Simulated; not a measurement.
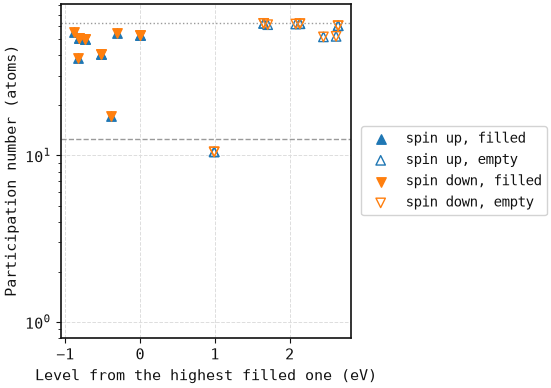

Levels near the gap of a 63-atom cell against the number of atoms over which each spreads (dotted: all atoms; dashed: a fifth of them). Host Si with As on a site of Si and a vacancy of Si.

System: Si₆₂As (defect cell), 63 atoms in the cell, cell charge +1 e; a = 10.87 Å, b = 10.87 Å, c = 10.87 Å, α = 90.00°, β = 90.00°, γ = 90.00°.

Method: DFT, r2SCAN, PAW, plane waves, one k point, (0.25, 0.25, 0.25), 500 eV cutoff, Fermi-Dirac smearing of 0.01 eV.

Q: Which of these levels are localised (under the dashed line)?

A: 4 of the 48 levels shown spread over less than a fifth of the cell: 0.99 eV (spin up, empty, over about 11 atoms, mostly Si), 0.99 eV (spin down, empty, over about 11 atoms, mostly Si), 0.99 eV (spin up, empty, over about 11 atoms, mostly Si) and 0.99 eV (spin down, empty, over about 11 atoms, mostly Si).

Q: How far apart are the highest filled and the lowest empty level?

A: The lowest empty level lies 0.99 eV above the highest filled one.

Q: What is the spin state?

A: The cell's moment is 0.0 μB.

One k point in a finite cell, so levels carry errors of tenths of an eV.

Time and hardware: the r2SCAN single point behind this (63 atoms in its input) needed 1.8 min (wall time) on 7 threads of Arm Neoverse V2. The host was shared, and the program was a development build.
